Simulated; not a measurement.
## Run report: C₂F₃, geometry relaxation

- system: C₂F₃, multiplicity 2
- method: B3LYP/def2-SVP, UKS

Figures and captions count atoms from 1; the log counts them from 0 in places.

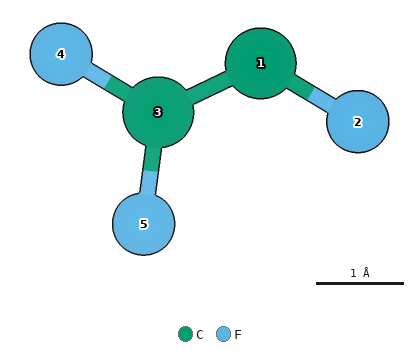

Fig. 1: The starting structure (ball-and-stick view, seen on its broad side; atoms are numbered from 1 in the order of the input). Bond lengths as drawn: C–C 1.32 Å and C–F 1.31 Å.

Results in brief

- outcome: converged
- total energy: −375.303738 hartree
- basis functions: 70
- largest force: 0.001 eV/Å
- ⟨S²⟩: 0.761
- SCF solution under orbital rotations: stable
- dipole moment: 0.31 D
- hardware: 1 thread of Arm Neoverse V1, 24 GiB of memory available, shared host
- wall time: 24 s
- peak memory: 0.17 GiB

Input
```yaml
crystal:
  periodic: [false, false, false]
  atoms:
    - {symbol: C, position_ang: [0.202500, -0.640200, 0.025700]}
    - {symbol: F, position_ang: [-0.337500, -1.520600, 0.832300]}
    - {symbol: C, position_ang: [-0.188400, 0.618800, -0.041100]}
    - {symbol: F, position_ang: [0.351500, 1.499300, -0.847600]}
    - {symbol: F, position_ang: [-1.155200, 1.113100, 0.692600]}
basis:
  gaussian:
    orbitals: def2-SVP
relax: {}
magnetization:
  spin_polarized: true
  initial_magnetization: 1
hamiltonian:
  xc: {name: B3LYP}
```

Run as:
```bash
dft run molecule.yaml --threads 1 --pin off --max-ram 3480MiB --events-out events.jsonl --progress --plain --runs-dir runs
```

Output
```
The last accepted step is kept in runs//last_step.txt (removed where the run ends without a failure and the disk answers)
Functional definition: B3LYP
  name "B3LYP"
  parameter a0 = 0.2
  parameter ax = 0.72
  parameter ac = 0.81
  exchange = (1 - a0 - ax)*slater_x + ax*b88_x + a0*exact_x
  correlation = (1 - ac)*vwn_rpa_c + ac*lyp_c
754 factors; integrals over basis functions are off by at most 1.4e-4 eV
mean field evaluation 1: about -10211.1608 eV, gradient 1.9e1 eV
mean field evaluation 2: about -10211.4034 eV, gradient 1.9e1 eV
mean field evaluation 4: about -10212.4509 eV, gradient 9.4e-1 eV
mean field evaluation 8: about -10212.4967 eV, gradient 1.0e-1 eV
mean field evaluation 16: about -10212.4971 eV, gradient 2.1e-4 eV
mean field -10212.49708653 eV, -375.3023456509 hartree, gradient 5.0e-5 eV, S^2 0.761305; 2 other end points of the search recorded, 0 dependent functions left out
the calculation of the forces begins
reference -10212.49720931 eV, -375.3023501629 hartree; 20, 19 occupied and 50, 51 virtual orbitals, 754 factors
relax step   1: F+E_penalty+E_count = -10212.49708653 eV  Δ(F+E_penalty+E_count) = +0.000e0 eV  max|allowed force component| = 4.720e-1 eV/Å  Δτ_max = 0.0000 Å  (55 SCF iters, accepted)
these checks for a lower state are left out or cut short: starts, cluster_reference, orbital_swaps, neighbouring_geometries, increment
754 factors; integrals over basis functions are off by at most 1.4e-4 eV
mean field -10212.51847994 eV, -375.3031318443 hartree, gradient 1.9e-5 eV, S^2 0.761434; 0 other end points of the search recorded, 0 dependent functions left out
the calculation of the forces begins
reference -10212.51860298 eV, -375.3031363659 hartree; 20, 19 occupied and 50, 51 virtual orbitals, 754 factors
relax step   2: F+E_penalty+E_count = -10212.51847994 eV  Δ(F+E_penalty+E_count) = -2.139e-2 eV  max|allowed force component| = 3.508e-1 eV/Å  Δτ_max = 0.0294 Å  (38 SCF iters, accepted)
these checks for a lower state are left out or cut short: starts, cluster_reference, orbital_swaps, neighbouring_geometries, increment
754 factors; integrals over basis functions are off by at most 1.4e-4 eV
mean field evaluation 32: about -10212.4405 eV, gradient 3.0e0 eV
mean field -10212.53398808 eV, -375.3037017578 hartree, gradient 1.0e-5 eV, S^2 0.760941; 0 other end points of the search recorded, 0 dependent functions left out
the calculation of the forces begins
reference -10212.53411198 eV, -375.3037063109 hartree; 20, 19 occupied and 50, 51 virtual orbitals, 754 factors
relax step   3: F+E_penalty+E_count = -10212.53398808 eV  Δ(F+E_penalty+E_count) = -1.551e-2 eV  max|allowed force component| = 1.645e-1 eV/Å  Δτ_max = 0.0515 Å  (35 SCF iters, accepted)
these checks for a lower state are left out or cut short: starts, cluster_reference, orbital_swaps, neighbouring_geometries, increment
754 factors; integrals over basis functions are off by at most 1.4e-4 eV
mean field -10212.53480601 eV, -375.3037318162 hartree, gradient 2.0e-5 eV, S^2 0.760729; 0 other end points of the search recorded, 0 dependent functions left out
the calculation of the forces begins
reference -10212.53493008 eV, -375.3037363756 hartree; 20, 19 occupied and 50, 51 virtual orbitals, 754 factors
relax step   4: F+E_penalty+E_count = -10212.53480601 eV  Δ(F+E_penalty+E_count) = -8.179e-4 eV  max|allowed force component| = 2.461e-2 eV/Å  Δτ_max = 0.0107 Å  (39 SCF iters, accepted)
these checks for a lower state are left out or cut short: starts, cluster_reference, orbital_swaps, neighbouring_geometries, increment
754 factors; integrals over basis functions are off by at most 1.4e-4 eV
mean field -10212.53483440 eV, -375.3037328594 hartree, gradient 1.8e-5 eV, S^2 0.760720; 0 other end points of the search recorded, 0 dependent functions left out
the calculation of the forces begins
reference -10212.53495849 eV, -375.3037374198 hartree; 20, 19 occupied and 50, 51 virtual orbitals, 754 factors
relax step   5: F+E_penalty+E_count = -10212.53483440 eV  Δ(F+E_penalty+E_count) = -2.839e-5 eV  max|allowed force component| = 1.689e-2 eV/Å  Δτ_max = 0.0020 Å  (32 SCF iters, accepted)
these checks for a lower state are left out or cut short: starts, cluster_reference, orbital_swaps, neighbouring_geometries, increment
754 factors; integrals over basis functions are off by at most 1.5e-4 eV
mean field -10212.53484145 eV, -375.3037331186 hartree, gradient 3.6e-5 eV, S^2 0.760723; 0 other end points of the search recorded, 0 dependent functions left out
the calculation of the forces begins
reference -10212.53496555 eV, -375.3037376790 hartree; 20, 19 occupied and 50, 51 virtual orbitals, 754 factors
relax step   6: F+E_penalty+E_count = -10212.53484145 eV  Δ(F+E_penalty+E_count) = -7.055e-6 eV  max|allowed force component| = 3.974e-4 eV/Å  Δτ_max = 0.0007 Å  (27 SCF iters, accepted)
754 factors; integrals over basis functions are off by at most 1.5e-4 eV
mean field evaluation 64: about -10212.5337 eV, gradient 2.5e-1 eV
```

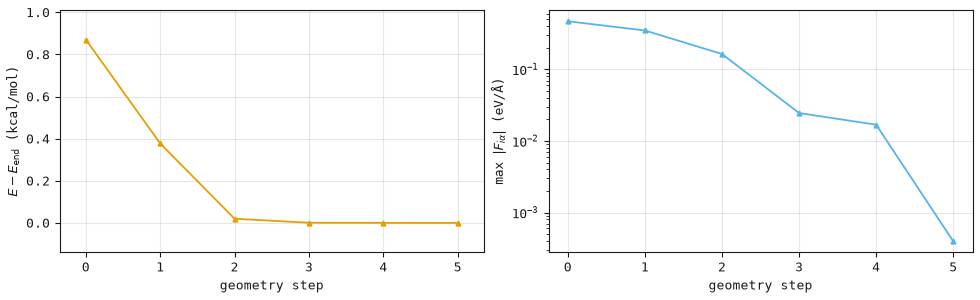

Fig. 2: Progress of the relaxation, step by step (the first geometry is step 0 here and step 1 in the log).

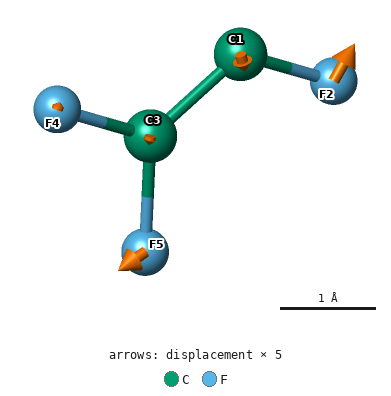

Fig. 3: The starting structure with the displacements as orange arrows, magnified 5 times (ball-and-stick view, seen at a tilt). The two geometries are laid on each other by the best rigid fit. Over 5 geometry steps the energy falls by 0.87 kcal/mol. Largest force component: 0.47 eV/Å at the start, 0.0004 eV/Å at the end. The atom that moves furthest after the best rigid fit is F2 (0.092 Å). By element the largest moves are F 0.092 Å, C 0.044 Å. Among the contacts that change: C1–F2 1.310 → 1.302 Å, C3–F4 1.310 → 1.316 Å. Among the angles that change: F2–C1–C3 123.4° → 130.0°. (Atoms are counted from 1 in the order of the input.)

```
mean field -10212.53484145 eV, -375.3037331186 hartree, gradient 3.6e-5 eV, S^2 0.760723; 3 other end points of the search recorded, 0 dependent functions left out
the calculation of the forces begins
reference -10212.53496555 eV, -375.3037376790 hartree; 20, 19 occupied and 50, 51 virtual orbitals, 754 factors
Total energy: -10212.53496555 eV, -375.3037376790 hartree
Atom 0 at     0.169795    -0.637306     0.055257 Å, force     0.000324     0.000093    -0.000299 eV/Å
Atom 1 at    -0.287414    -1.594497     0.810859 Å, force    -0.000109    -0.000040     0.000109 eV/Å
Atom 2 at    -0.202464     0.629144    -0.031477 Å, force     0.000223    -0.000143    -0.000244 eV/Å
Atom 3 at     0.362113     1.488284    -0.853746 Å, force    -0.000041    -0.000247     0.000145 eV/Å
Atom 4 at    -1.169129     1.184774     0.681008 Å, force    -0.000397     0.000337     0.000288 eV/Å
Dipole moment:     0.020318    -0.061153     0.002003 e Å
```

Trajectory as extended XYZ (Å, eV, eV/Å), 6 frames, from step=1 to step=6
```
5
Properties=species:S:1:pos:R:3:forces:R:3 step=1 energy=-10212.49709
C     0.2025   -0.6402    0.0257   -0.3866  -0.3230   0.4720
F    -0.3375   -1.5206    0.8323    0.2800  -0.2684  -0.1696
C    -0.1884    0.6188   -0.0411    0.4118  -0.0005  -0.3843
F     0.3515    1.4993   -0.8476    0.0426   0.2732  -0.1337
F    -1.1552    1.1131    0.6926   -0.3478   0.3187   0.2156
5
Properties=species:S:1:pos:R:3:forces:R:3 step=2 energy=-10212.51848
C     0.1936   -0.6430    0.0350   -0.3508   0.0008   0.3274
F    -0.3245   -1.5467    0.8290    0.2262  -0.0801  -0.1837
C    -0.1907    0.6236   -0.0405    0.2855  -0.1910  -0.2016
F     0.3543    1.5021   -0.8512    0.0047   0.0818  -0.0323
F    -1.1598    1.1344    0.6895   -0.1656   0.1885   0.0901
5
Properties=species:S:1:pos:R:3:forces:R:3 step=3 energy=-10212.53399
C     0.1737   -0.6406    0.0527   -0.0439   0.1645  -0.0156
F    -0.2952   -1.5869    0.8156    0.0194  -0.0157  -0.0132
C    -0.1978    0.6288   -0.0359   -0.0441  -0.1482   0.0942
F     0.3598    1.4943   -0.8535    0.0279  -0.0027  -0.0261
F    -1.1675    1.1748    0.6830    0.0407   0.0022  -0.0393
5
Properties=species:S:1:pos:R:3:forces:R:3 step=4 energy=-10212.53481
C     0.1699   -0.6368    0.0548    0.0014  -0.0120   0.0043
F    -0.2880   -1.5934    0.8110    0.0019  -0.0011  -0.0010
C    -0.2021    0.6296   -0.0315   -0.0073  -0.0246   0.0096
F     0.3626    1.4877   -0.8541   -0.0038   0.0234  -0.0024
F    -1.1695    1.1832    0.6817    0.0078   0.0143  -0.0105
5
Properties=species:S:1:pos:R:3:forces:R:3 step=5 energy=-10212.53483
C     0.1699   -0.6375    0.0552   -0.0022  -0.0027   0.0014
F    -0.2874   -1.5945    0.8111    0.0009   0.0012  -0.0027
C    -0.2027    0.6288   -0.0319   -0.0002   0.0169   0.0043
F     0.3620    1.4886   -0.8534    0.0011  -0.0077  -0.0025
F    -1.1689    1.1850    0.6809    0.0004  -0.0076  -0.0006
5
Properties=species:S:1:pos:R:3:forces:R:3 step=6 energy=-10212.53484
C     0.1698   -0.6373    0.0553    0.0003   0.0001  -0.0003
F    -0.2874   -1.5945    0.8109   -0.0001   0.0000   0.0001
C    -0.2025    0.6291   -0.0315    0.0002  -0.0001  -0.0002
F     0.3621    1.4883   -0.8537    0.0000  -0.0002   0.0001
F    -1.1691    1.1848    0.6810   -0.0004   0.0003   0.0003
```

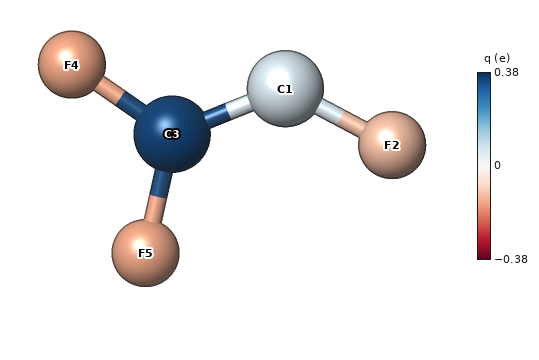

Fig. 4: Mulliken charges, as the colour of each atom (ball-and-stick view, seen on its broad side; atoms are numbered from 1 in the order of the input). By element: C +0.06 to +0.36 and F −0.15 to −0.11 e.
